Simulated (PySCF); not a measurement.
Excited-state calculation of C4H6B (charge +1)

System: C4H6B, charge +1.
Method: CIS/6-31G*, RHF (PySCF 2.14.0).

The geometry comes from this level: GFN2-xTB.

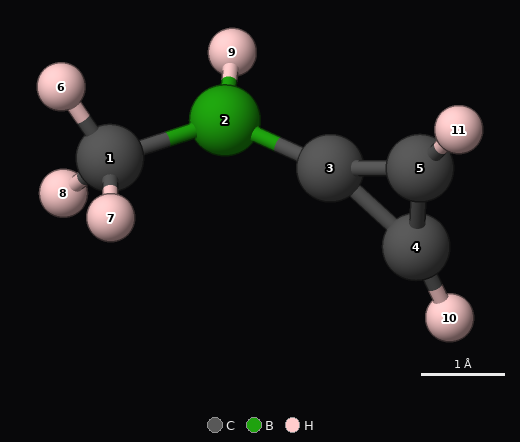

The structure as given in the input (ball-and-stick view, seen at a tilt; atoms are numbered from 1 in the order of the input). Bond lengths as drawn: B–C 1.50 to 1.55 Å, B–H 1.17 Å, C–C 1.35 to 1.41 Å and C–H 1.07 to 1.09 Å.

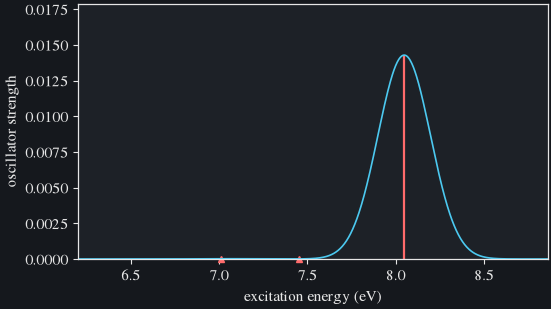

Computed excitations as sticks (degenerate states added up, dark ones marked on the axis), with a Gaussian envelope of 0.35 eV full width at half maximum, scaled to the tallest. Of the 3 states the lowest lies at 7.01 eV (f = 0.000); the strongest line is at 8.05 eV, or 154 nm (f = 0.014).

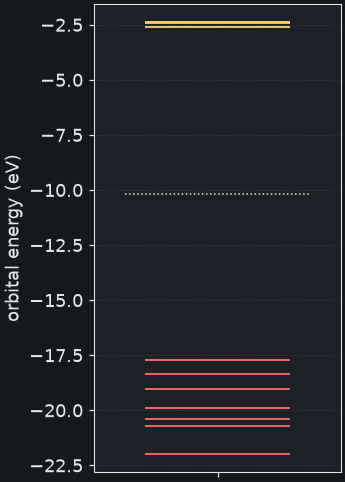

Orbital energies near the frontier (SCF reference); the dotted line parts filled from empty levels, and levels within 0.02 eV of each other stand side by side. Highest filled −17.74 eV, lowest empty −2.60 eV, 15.14 eV apart.

These pictures come from the run below.

**Input (run.py)**
```python
from pyscf import gto, tdscf

mol = gto.Mole()
mol.atom = [
    ('C', (-0.908930, 1.024790, 1.232900)),
    ('B', (-0.652870, 0.611290, -0.243930)),
    ('C', (0.363500, -0.418790, -0.623820)),
    ('C', (0.737940, -1.751670, -0.888270)),
    ('C', (1.670030, -0.788230, -1.002790)),
    ('H', (-0.852060, 2.109060, 1.334500)),
    ('H', (-0.258010, 0.568540, 1.970950)),
    ('H', (-1.942740, 0.786880, 1.491420)),
    ('H', (-1.258630, 1.100670, -1.115150)),
    ('H', (0.435930, -2.774080, -0.940110)),
    ('H', (2.665840, -0.468460, -1.215700)),
]
mol.basis = '6-31g*'
mol.spin = 0
mol.verbose = 3
mol.max_memory = 1860
mol.charge = 1
mol.build()

mf = mol.RHF()
mf.conv_tol = 1e-10
mf.kernel()
if not mf.converged:
    mf = mf.newton().run(mf.mo_coeff, mf.mo_occ)

energy = mf.e_tot
print('E = %.10f Eh' % energy)

td = mf.TDA()
td.nstates = 3
td.kernel()
td.analyze()
roots = td.e * 27.211386
osc = td.oscillator_strength()
print('state   eV      nm      f')
for i, (w, f) in enumerate(zip(roots, osc), 1):
    print('%3d %9.4f %8.1f %9.5f' % (i, w, 1239.842 / w, f))
```

Launched with:
```bash
OMP_NUM_THREADS=1 python run.py
```

**Log**
```
converged SCF energy = -179.329531997945
E = -179.3295319979 Eh
Excitation energies (eV)
[7.01254275 7.45213612 8.04780825]

** Singlet excitation energies and oscillator strengths **
state   eV      nm      f
  1    7.0125    176.8   0.00002
  2    7.4521    166.4   0.00000
  3    8.0478    154.1   0.01428
```

**Summary**

- outcome: converged
- total energy: −179.329532 hartree
- basis functions: 82
- HOMO of the SCF reference: −17.74 eV
- LUMO of the SCF reference: −2.60 eV
- lowest excitation: 7.01 eV
- hardware: 1 thread of Intel Xeon @ 2.50GHz (Skylake/Cascade Lake), 256 GiB of memory available, shared host
- wall time: 14 s
- peak memory: 0.18 GiB

**Remarks**

The record of the run, not the program, notes: dipole of an ion depends on the origin.
